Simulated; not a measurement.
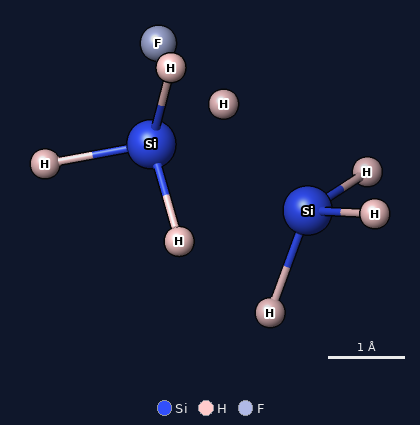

The starting structure (ball-and-stick view, seen at a tilt). Bond lengths as drawn: H–Si 1.48 to 1.51 Å.

# Run report: Si2H7F, molecular dynamics (part 1 of 5)

The run: molecular dynamics of Si2H7F. Method and program: RKS r2SCAN/6-31G*.

It belongs to a series of runs on one base structure; here: dynamics from the highest image of the converged band.

The input:
```yaml
crystal:
  periodic: [false, false, false]
  atoms:
    - { symbol: Si, position_ang: [-0.277306, 0.036125, 0.035587] }
    - { symbol: Si, position_ang: [-0.061552, -0.012762, 2.591883] }
    - { symbol: H, position_ang: [-1.060047, -0.17519, 3.695933] }
    - { symbol: H, position_ang: [0.894585, -1.148525, 2.65915] }
    - { symbol: H, position_ang: [0.636692, 1.284322, 2.784457] }
    - { symbol: H, position_ang: [1.193684, 0.227404, 0.327856] }
    - { symbol: H, position_ang: [-0.572743, 1.232649, -0.78993] }
    - { symbol: H, position_ang: [-0.307229, -1.289021, -0.626824] }
    - { symbol: F, position_ang: [-2.169592, -0.077004, 0.483575] }
    - { symbol: H, position_ang: [-1.452091, -0.077998, 1.426711] }
basis:
  gaussian: { orbitals: "6-31G*" }
hamiltonian:
  xc: r2scan
md:
  timestep: 0.5
  n_steps: 200
  ensemble: nve
  temperature: 100.0
  initial_velocities: maxwell_boltzmann
  seed: 4313
```

Launch command:
```bash
dft run input.yaml --threads 1 --pin off --max-ram 2048MiB --backend cpu --events-out ev --progress --plain --runs-dir out
```

The program's output:
```
Engine: dft, x86_64-unknown-linux-gnu
Functional definition: r2SCAN
  parameter k0 = 0.174
  parameter k1 = 0.065
  parameter a1 = 4.9479
  exchange = r2scan_x(k0 = k0, k1 = k1, a1 = a1)
  correlation = r2scan_c
860 factors; their error is unknown
mean field evaluation 1: about -18579.0125 eV, gradient 2.5e1 eV
mean field evaluation 2: about -18576.9501 eV, gradient 4.6e1 eV
mean field evaluation 4: about -18580.1436 eV, gradient 1.5e0 eV
mean field evaluation 8: about -18580.0722 eV, gradient 1.3e-1 eV
mean field -18580.07226383 eV, -682.8050616704 hartree, gradient 4.0e-5 eV, S^2 0.000000; 0 other end points of the search recorded, 0 dependent functions left out
the calculation of the forces begins
reference -18580.07227477 eV, -682.8050620726 hartree; 22, 22 occupied and 45, 45 virtual orbitals, 860 factors
md step     0: t =     0.00 fs  T =   100.0 K  F+E_penalty+E_count = -18580.07226383 eV  E_kin = 0.103408 eV  conserved = -18579.96885583 eV  (24 SCF iters)
these checks for a lower state are left out or cut short: starts, cluster_reference, orbital_swaps, neighbouring_geometries, increment
860 factors; their error is unknown
mean field evaluation 16: about -18580.1486 eV, gradient 4.3e-1 eV
mean field -18580.07053346 eV, -682.8049980807 hartree, gradient 2.4e-5 eV, S^2 0.000000; 0 other end points of the search recorded, 0 dependent functions left out
the calculation of the forces begins
reference -18580.07054441 eV, -682.8049984830 hartree; 22, 22 occupied and 45, 45 virtual orbitals, 860 factors
md step     1: t =     0.50 fs  T =    98.3 K  F+E_penalty+E_count = -18580.07053346 eV  E_kin = 0.101686 eV  conserved = -18579.96884778 eV  (28 SCF iters)
[... from here on the SCF iterations and repeated set-up lines of each step are left out, up to the last step ...]
md step     2: t =     1.00 fs  T =    94.0 K  F+E_penalty+E_count = -18580.06596746 eV  E_kin = 0.097154 eV  conserved = -18579.96881327 eV  (29 SCF iters)
md step     3: t =     1.50 fs  T =    87.4 K  F+E_penalty+E_count = -18580.05913381 eV  E_kin = 0.090377 eV  conserved = -18579.96875669 eV  (29 SCF iters)
md step     4: t =     2.00 fs  T =    79.5 K  F+E_penalty+E_count = -18580.05094301 eV  E_kin = 0.082255 eV  conserved = -18579.96868782 eV  (29 SCF iters)
md step     5: t =     2.50 fs  T =    71.4 K  F+E_penalty+E_count = -18580.04249511 eV  E_kin = 0.073875 eV  conserved = -18579.96861962 eV  (29 SCF iters)
md step     6: t =     3.00 fs  T =    64.1 K  F+E_penalty+E_count = -18580.03487346 eV  E_kin = 0.066308 eV  conserved = -18579.96856576 eV  (29 SCF iters)
md step     7: t =     3.50 fs  T =    58.4 K  F+E_penalty+E_count = -18580.02892925 eV  E_kin = 0.060392 eV  conserved = -18579.96853726 eV  (29 SCF iters)
md step     8: t =     4.00 fs  T =    54.7 K  F+E_penalty+E_count = -18580.02511145 eV  E_kin = 0.056572 eV  conserved = -18579.96853943 eV  (23 SCF iters)
md step     9: t =     4.50 fs  T =    53.0 K  F+E_penalty+E_count = -18580.02338821 eV  E_kin = 0.054818 eV  conserved = -18579.96856981 eV  (23 SCF iters)
md step    10: t =     5.00 fs  T =    52.9 K  F+E_penalty+E_count = -18580.02328287 eV  E_kin = 0.054664 eV  conserved = -18579.96861932 eV  (22 SCF iters)
md step    11: t =     5.50 fs  T =    53.5 K  F+E_penalty+E_count = -18580.02401189 eV  E_kin = 0.055336 eV  conserved = -18579.96867558 eV  (22 SCF iters)
md step    12: t =     6.00 fs  T =    54.1 K  F+E_penalty+E_count = -18580.02468224 eV  E_kin = 0.055957 eV  conserved = -18579.96872526 eV  (29 SCF iters)
md step    13: t =     6.50 fs  T =    53.9 K  F+E_penalty+E_count = -18580.02449827 eV  E_kin = 0.055741 eV  conserved = -18579.96875774 eV  (29 SCF iters)
md step    14: t =     7.00 fs  T =    52.4 K  F+E_penalty+E_count = -18580.02292761 eV  E_kin = 0.054160 eV  conserved = -18579.96876743 eV  (29 SCF iters)
md step    15: t =     7.50 fs  T =    49.4 K  F+E_penalty+E_count = -18580.01979474 eV  E_kin = 0.051041 eV  conserved = -18579.96875360 eV  (23 SCF iters)
md step    16: t =     8.00 fs  T =    45.0 K  F+E_penalty+E_count = -18580.01529574 eV  E_kin = 0.046576 eV  conserved = -18579.96871996 eV  (23 SCF iters)
md step    17: t =     8.50 fs  T =    39.9 K  F+E_penalty+E_count = -18580.00994354 eV  E_kin = 0.041270 eV  conserved = -18579.96867320 eV  (23 SCF iters)
md step    18: t =     9.00 fs  T =    34.7 K  F+E_penalty+E_count = -18580.00446556 eV  E_kin = 0.035844 eV  conserved = -18579.96862108 eV  (25 SCF iters)
md step    19: t =     9.50 fs  T =    30.1 K  F+E_penalty+E_count = -18579.99967908 eV  E_kin = 0.031107 eV  conserved = -18579.96857172 eV  (22 SCF iters)
md step    20: t =    10.00 fs  T =    26.9 K  F+E_penalty+E_count = -18579.99636351 eV  E_kin = 0.027832 eV  conserved = -18579.96853199 eV  (22 SCF iters)
md step    21: t =    10.50 fs  T =    25.8 K  F+E_penalty+E_count = -18579.99514815 eV  E_kin = 0.026641 eV  conserved = -18579.96850730 eV  (22 SCF iters)
md step    22: t =    11.00 fs  T =    27.0 K  F+E_penalty+E_count = -18579.99642483 eV  E_kin = 0.027924 eV  conserved = -18579.96850100 eV  (22 SCF iters)
md step    23: t =    11.50 fs  T =    30.7 K  F+E_penalty+E_count = -18580.00029371 eV  E_kin = 0.031780 eV  conserved = -18579.96851417 eV  (23 SCF iters)
md step    24: t =    12.00 fs  T =    36.7 K  F+E_penalty+E_count = -18580.00654551 eV  E_kin = 0.038000 eV  conserved = -18579.96854559 eV  (23 SCF iters)
md step    25: t =    12.50 fs  T =    44.6 K  F+E_penalty+E_count = -18580.01468181 eV  E_kin = 0.046090 eV  conserved = -18579.96859172 eV  (23 SCF iters)
md step    26: t =    13.00 fs  T =    53.5 K  F+E_penalty+E_count = -18580.02397286 eV  E_kin = 0.055326 eV  conserved = -18579.96864688 eV  (23 SCF iters)
md step    27: t =    13.50 fs  T =    62.7 K  F+E_penalty+E_count = -18580.03354975 eV  E_kin = 0.064846 eV  conserved = -18579.96870364 eV  (23 SCF iters)
md step    28: t =    14.00 fs  T =    71.3 K  F+E_penalty+E_count = -18580.04252414 eV  E_kin = 0.073771 eV  conserved = -18579.96875350 eV  (23 SCF iters)
md step    29: t =    14.50 fs  T =    78.7 K  F+E_penalty+E_count = -18580.05012370 eV  E_kin = 0.081336 eV  conserved = -18579.96878796 eV  (28 SCF iters)
md step    30: t =    15.00 fs  T =    84.2 K  F+E_penalty+E_count = -18580.05582622 eV  E_kin = 0.087026 eV  conserved = -18579.96879991 eV  (28 SCF iters)
md step    31: t =    15.50 fs  T =    87.7 K  F+E_penalty+E_count = -18580.05946929 eV  E_kin = 0.090684 eV  conserved = -18579.96878533 eV  (28 SCF iters)
md step    32: t =    16.00 fs  T =    89.5 K  F+E_penalty+E_count = -18580.06130996 eV  E_kin = 0.092565 eV  conserved = -18579.96874481 eV  (28 SCF iters)
md step    33: t =    16.50 fs  T =    90.3 K  F+E_penalty+E_count = -18580.06201198 eV  E_kin = 0.093328 eV  conserved = -18579.96868409 eV  (28 SCF iters)
md step    34: t =    17.00 fs  T =    90.8 K  F+E_penalty+E_count = -18580.06255154 eV  E_kin = 0.093937 eV  conserved = -18579.96861419 eV  (29 SCF iters)
md step    35: t =    17.50 fs  T =    92.4 K  F+E_penalty+E_count = -18580.06404848 eV  E_kin = 0.095501 eV  conserved = -18579.96854761 eV  (29 SCF iters)
md step    36: t =    18.00 fs  T =    95.8 K  F+E_penalty+E_count = -18580.06756180 eV  E_kin = 0.099064 eV  conserved = -18579.96849753 eV  (27 SCF iters)
md step    37: t =    18.50 fs  T =   101.9 K  F+E_penalty+E_count = -18580.07389007 eV  E_kin = 0.105417 eV  conserved = -18579.96847279 eV  (28 SCF iters)
md step    38: t =    19.00 fs  T =   111.2 K  F+E_penalty+E_count = -18580.08343437 eV  E_kin = 0.114958 eV  conserved = -18579.96847619 eV  (26 SCF iters)
md step    39: t =    19.50 fs  T =   123.4 K  F+E_penalty+E_count = -18580.09615631 eV  E_kin = 0.127653 eV  conserved = -18579.96850362 eV  (28 SCF iters)
md step    40: t =    20.00 fs  T =   138.4 K  F+E_penalty+E_count = -18580.11164032 eV  E_kin = 0.143095 eV  conserved = -18579.96854567 eV  (28 SCF iters)
md step    41: t =    20.50 fs  T =   155.4 K  F+E_penalty+E_count = -18580.12923740 eV  E_kin = 0.160646 eV  conserved = -18579.96859187 eV  (28 SCF iters)
md step    42: t =    21.00 fs  T =   173.7 K  F+E_penalty+E_count = -18580.14824060 eV  E_kin = 0.179609 eV  conserved = -18579.96863193 eV  (28 SCF iters)
md step    43: t =    21.50 fs  T =   192.8 K  F+E_penalty+E_count = -18580.16804834 eV  E_kin = 0.199389 eV  conserved = -18579.96865920 eV  (28 SCF iters)
md step    44: t =    22.00 fs  T =   212.4 K  F+E_penalty+E_count = -18580.18827259 eV  E_kin = 0.219601 eV  conserved = -18579.96867172 eV  (28 SCF iters)
md step    45: t =    22.50 fs  T =   232.2 K  F+E_penalty+E_count = -18580.20877747 eV  E_kin = 0.240105 eV  conserved = -18579.96867216 eV  (28 SCF iters)
md step    46: t =    23.00 fs  T =   252.4 K  F+E_penalty+E_count = -18580.22964876 eV  E_kin = 0.260984 eV  conserved = -18579.96866523 eV  (27 SCF iters)
md step    47: t =    23.50 fs  T =   273.2 K  F+E_penalty+E_count = -18580.25111965 eV  E_kin = 0.282463 eV  conserved = -18579.96865692 eV  (28 SCF iters)
md step    48: t =    24.00 fs  T =   294.8 K  F+E_penalty+E_count = -18580.27348503 eV  E_kin = 0.304834 eV  conserved = -18579.96865101 eV  (28 SCF iters)
md step    49: t =    24.50 fs  T =   317.6 K  F+E_penalty+E_count = -18580.29704400 eV  E_kin = 0.328397 eV  conserved = -18579.96864700 eV  (28 SCF iters)
md step    50: t =    25.00 fs  T =   341.8 K  F+E_penalty+E_count = -18580.32209401 eV  E_kin = 0.353452 eV  conserved = -18579.96864160 eV  (26 SCF iters)
md step    51: t =    25.50 fs  T =   367.8 K  F+E_penalty+E_count = -18580.34896433 eV  E_kin = 0.380333 eV  conserved = -18579.96863150 eV  (26 SCF iters)
md step    52: t =    26.00 fs  T =   395.9 K  F+E_penalty+E_count = -18580.37805699 eV  E_kin = 0.409443 eV  conserved = -18579.96861350 eV  (26 SCF iters)
md step    53: t =    26.50 fs  T =   426.7 K  F+E_penalty+E_count = -18580.40986619 eV  E_kin = 0.441275 eV  conserved = -18579.96859117 eV  (26 SCF iters)
md step    54: t =    27.00 fs  T =   460.6 K  F+E_penalty+E_count = -18580.44491106 eV  E_kin = 0.476336 eV  conserved = -18579.96857543 eV  (26 SCF iters)
md step    55: t =    27.50 fs  T =   498.0 K  F+E_penalty+E_count = -18580.48355863 eV  E_kin = 0.514975 eV  conserved = -18579.96858348 eV  (26 SCF iters)
md step    56: t =    28.00 fs  T =   538.8 K  F+E_penalty+E_count = -18580.52576935 eV  E_kin = 0.557139 eV  conserved = -18579.96862998 eV  (26 SCF iters)
md step    57: t =    28.50 fs  T =   582.3 K  F+E_penalty+E_count = -18580.57088355 eV  E_kin = 0.602164 eV  conserved = -18579.96871918 eV  (26 SCF iters)
md step    58: t =    29.00 fs  T =   627.4 K  F+E_penalty+E_count = -18580.61757868 eV  E_kin = 0.648741 eV  conserved = -18579.96883722 eV  (24 SCF iters)
md step    59: t =    29.50 fs  T =   672.2 K  F+E_penalty+E_count = -18580.66408817 eV  E_kin = 0.695133 eV  conserved = -18579.96895529 eV  (26 SCF iters)
md step    60: t =    30.00 fs  T =   715.2 K  F+E_penalty+E_count = -18580.70865171 eV  E_kin = 0.739614 eV  conserved = -18579.96903820 eV  (27 SCF iters)
md step    61: t =    30.50 fs  T =   755.3 K  F+E_penalty+E_count = -18580.75005681 eV  E_kin = 0.780999 eV  conserved = -18579.96905748 eV  (25 SCF iters)
md step    62: t =    31.00 fs  T =   792.1 K  F+E_penalty+E_count = -18580.78807223 eV  E_kin = 0.819068 eV  conserved = -18579.96900374 eV  (25 SCF iters)
md step    63: t =    31.50 fs  T =   826.5 K  F+E_penalty+E_count = -18580.82360330 eV  E_kin = 0.854715 eV  conserved = -18579.96888804 eV  (25 SCF iters)
md step    64: t =    32.00 fs  T =   860.5 K  F+E_penalty+E_count = -18580.85851858 eV  E_kin = 0.889779 eV  conserved = -18579.96873981 eV  (25 SCF iters)
md step    65: t =    32.50 fs  T =   896.1 K  F+E_penalty+E_count = -18580.89519774 eV  E_kin = 0.926600 eV  conserved = -18579.96859796 eV  (25 SCF iters)
md step    66: t =    33.00 fs  T =   935.6 K  F+E_penalty+E_count = -18580.93593469 eV  E_kin = 0.967436 eV  conserved = -18579.96849875 eV  (26 SCF iters)
md step    67: t =    33.50 fs  T =   980.5 K  F+E_penalty+E_count = -18580.98237036 eV  E_kin = 1.013903 eV  conserved = -18579.96846700 eV  (26 SCF iters)
md step    68: t =    34.00 fs  T =  1031.4 K  F+E_penalty+E_count = -18581.03510054 eV  E_kin = 1.066589 eV  conserved = -18579.96851144 eV  (26 SCF iters)
md step    69: t =    34.50 fs  T =  1087.8 K  F+E_penalty+E_count = -18581.09353594 eV  E_kin = 1.124912 eV  conserved = -18579.96862382 eV  (26 SCF iters)
md step    70: t =    35.00 fs  T =  1148.1 K  F+E_penalty+E_count = -18581.15603102 eV  E_kin = 1.187251 eV  conserved = -18579.96877958 eV  (26 SCF iters)
md step    71: t =    35.50 fs  T =  1210.1 K  F+E_penalty+E_count = -18581.22025023 eV  E_kin = 1.251302 eV  conserved = -18579.96894805 eV  (25 SCF iters)
md step    72: t =    36.00 fs  T =  1271.2 K  F+E_penalty+E_count = -18581.28365215 eV  E_kin = 1.314555 eV  conserved = -18579.96909671 eV  (24 SCF iters)
md step    73: t =    36.50 fs  T =  1329.5 K  F+E_penalty+E_count = -18581.34398690 eV  E_kin = 1.374788 eV  conserved = -18579.96919934 eV  (24 SCF iters)
md step    74: t =    37.00 fs  T =  1383.3 K  F+E_penalty+E_count = -18581.39969693 eV  E_kin = 1.430452 eV  conserved = -18579.96924450 eV  (24 SCF iters)
md step    75: t =    37.50 fs  T =  1432.1 K  F+E_penalty+E_count = -18581.45010318 eV  E_kin = 1.480865 eV  conserved = -18579.96923842 eV  (24 SCF iters)
md step    76: t =    38.00 fs  T =  1475.8 K  F+E_penalty+E_count = -18581.49533606 eV  E_kin = 1.526139 eV  conserved = -18579.96919724 eV  (24 SCF iters)
md step    77: t =    38.50 fs  T =  1515.3 K  F+E_penalty+E_count = -18581.53608427 eV  E_kin = 1.566937 eV  conserved = -18579.96914677 eV  (24 SCF iters)
md step    78: t =    39.00 fs  T =  1551.2 K  F+E_penalty+E_count = -18581.57322016 eV  E_kin = 1.604111 eV  conserved = -18579.96910964 eV  (24 SCF iters)
md step    79: t =    39.50 fs  T =  1584.4 K  F+E_penalty+E_count = -18581.60745418 eV  E_kin = 1.638358 eV  conserved = -18579.96909645 eV  (24 SCF iters)
md step    80: t =    40.00 fs  T =  1615.0 K  F+E_penalty+E_count = -18581.63914839 eV  E_kin = 1.670039 eV  conserved = -18579.96910983 eV  (25 SCF iters)
md step    81: t =    40.50 fs  T =  1643.1 K  F+E_penalty+E_count = -18581.66827227 eV  E_kin = 1.699129 eV  conserved = -18579.96914364 eV  (25 SCF iters)
md step    82: t =    41.00 fs  T =  1668.5 K  F+E_penalty+E_count = -18581.69451692 eV  E_kin = 1.725342 eV  conserved = -18579.96917534 eV  (25 SCF iters)
md step    83: t =    41.50 fs  T =  1690.8 K  F+E_penalty+E_count = -18581.71758803 eV  E_kin = 1.748400 eV  conserved = -18579.96918844 eV  (25 SCF iters)
md step    84: t =    42.00 fs  T =  1710.0 K  F+E_penalty+E_count = -18581.73744316 eV  E_kin = 1.768266 eV  conserved = -18579.96917699 eV  (25 SCF iters)
md step    85: t =    42.50 fs  T =  1726.4 K  F+E_penalty+E_count = -18581.75441618 eV  E_kin = 1.785285 eV  conserved = -18579.96913078 eV  (25 SCF iters)
md step    86: t =    43.00 fs  T =  1740.9 K  F+E_penalty+E_count = -18581.76930916 eV  E_kin = 1.800248 eV  conserved = -18579.96906091 eV  (25 SCF iters)
md step    87: t =    43.50 fs  T =  1754.5 K  F+E_penalty+E_count = -18581.78327245 eV  E_kin = 1.814293 eV  conserved = -18579.96897962 eV  (25 SCF iters)
md step    88: t =    44.00 fs  T =  1768.5 K  F+E_penalty+E_count = -18581.79764880 eV  E_kin = 1.828762 eV  conserved = -18579.96888680 eV  (26 SCF iters)
md step    89: t =    44.50 fs  T =  1784.3 K  F+E_penalty+E_count = -18581.81391977 eV  E_kin = 1.845131 eV  conserved = -18579.96878911 eV  (25 SCF iters)
md step    90: t =    45.00 fs  T =  1803.4 K  F+E_penalty+E_count = -18581.83360286 eV  E_kin = 1.864905 eV  conserved = -18579.96869813 eV  (25 SCF iters)
md step    91: t =    45.50 fs  T =  1827.2 K  F+E_penalty+E_count = -18581.85809713 eV  E_kin = 1.889473 eV  conserved = -18579.96862386 eV  (25 SCF iters)
md step    92: t =    46.00 fs  T =  1856.7 K  F+E_penalty+E_count = -18581.88853075 eV  E_kin = 1.919957 eV  conserved = -18579.96857341 eV  (24 SCF iters)
md step    93: t =    46.50 fs  T =  1892.6 K  F+E_penalty+E_count = -18581.92563919 eV  E_kin = 1.957085 eV  conserved = -18579.96855418 eV  (24 SCF iters)
md step    94: t =    47.00 fs  T =  1935.1 K  F+E_penalty+E_count = -18581.96964056 eV  E_kin = 2.001064 eV  conserved = -18579.96857610 eV  (24 SCF iters)
md step    95: t =    47.50 fs  T =  1983.9 K  F+E_penalty+E_count = -18582.02011193 eV  E_kin = 2.051472 eV  conserved = -18579.96863953 eV  (24 SCF iters)
md step    96: t =    48.00 fs  T =  2037.7 K  F+E_penalty+E_count = -18582.07593706 eV  E_kin = 2.107184 eV  conserved = -18579.96875323 eV  (24 SCF iters)
md step    97: t =    48.50 fs  T =  2095.0 K  F+E_penalty+E_count = -18582.13525383 eV  E_kin = 2.166346 eV  conserved = -18579.96890762 eV  (24 SCF iters)
md step    98: t =    49.00 fs  T =  2153.1 K  F+E_penalty+E_count = -18582.19558873 eV  E_kin = 2.226507 eV  conserved = -18579.96908152 eV  (24 SCF iters)
md step    99: t =    49.50 fs  T =  2209.6 K  F+E_penalty+E_count = -18582.25414457 eV  E_kin = 2.284883 eV  conserved = -18579.96926183 eV  (25 SCF iters)
md step   100: t =    50.00 fs  T =  2261.6 K  F+E_penalty+E_count = -18582.30805809 eV  E_kin = 2.338628 eV  conserved = -18579.96943041 eV  (25 SCF iters)
md step   101: t =    50.50 fs  T =  2306.5 K  F+E_penalty+E_count = -18582.35470167 eV  E_kin = 2.385142 eV  conserved = -18579.96955938 eV  (25 SCF iters)
md step   102: t =    51.00 fs  T =  2342.6 K  F+E_penalty+E_count = -18582.39208965 eV  E_kin = 2.422462 eV  conserved = -18579.96962774 eV  (25 SCF iters)
md step   103: t =    51.50 fs  T =  2368.8 K  F+E_penalty+E_count = -18582.41920062 eV  E_kin = 2.449575 eV  conserved = -18579.96962592 eV  (25 SCF iters)
md step   104: t =    52.00 fs  T =  2385.3 K  F+E_penalty+E_count = -18582.43613678 eV  E_kin = 2.466586 eV  conserved = -18579.96955120 eV  (25 SCF iters)
md step   105: t =    52.50 fs  T =  2393.2 K  F+E_penalty+E_count = -18582.44413839 eV  E_kin = 2.474723 eV  conserved = -18579.96941504 eV  (25 SCF iters)
md step   106: t =    53.00 fs  T =  2394.5 K  F+E_penalty+E_count = -18582.44539419 eV  E_kin = 2.476152 eV  conserved = -18579.96924244 eV  (25 SCF iters)
md step   107: t =    53.50 fs  T =  2392.0 K  F+E_penalty+E_count = -18582.44261923 eV  E_kin = 2.473544 eV  conserved = -18579.96907476 eV  (25 SCF iters)
md step   108: t =    54.00 fs  T =  2388.1 K  F+E_penalty+E_count = -18582.43845397 eV  E_kin = 2.469510 eV  conserved = -18579.96894443 eV  (25 SCF iters)
md step   109: t =    54.50 fs  T =  2384.8 K  F+E_penalty+E_count = -18582.43493159 eV  E_kin = 2.466055 eV  conserved = -18579.96887616 eV  (23 SCF iters)
md step   110: t =    55.00 fs  T =  2383.0 K  F+E_penalty+E_count = -18582.43310809 eV  E_kin = 2.464234 eV  conserved = -18579.96887410 eV  (23 SCF iters)
md step   111: t =    55.50 fs  T =  2382.9 K  F+E_penalty+E_count = -18582.43299246 eV  E_kin = 2.464070 eV  conserved = -18579.96892267 eV  (23 SCF iters)
md step   112: t =    56.00 fs  T =  2383.5 K  F+E_penalty+E_count = -18582.43377338 eV  E_kin = 2.464777 eV  conserved = -18579.96899634 eV  (23 SCF iters)
md step   113: t =    56.50 fs  T =  2383.9 K  F+E_penalty+E_count = -18582.43420954 eV  E_kin = 2.465141 eV  conserved = -18579.96906865 eV  (23 SCF iters)
```

Time and hardware: the r2SCAN/6-31G* dynamics run behind this (10 atoms in its input) took 5.4 min of wall time on one thread of Intel Xeon 6975P-C (Granite Rapids), with a peak memory of 0.15 GiB. The host was shared, so the time is rough. The program was a development build.
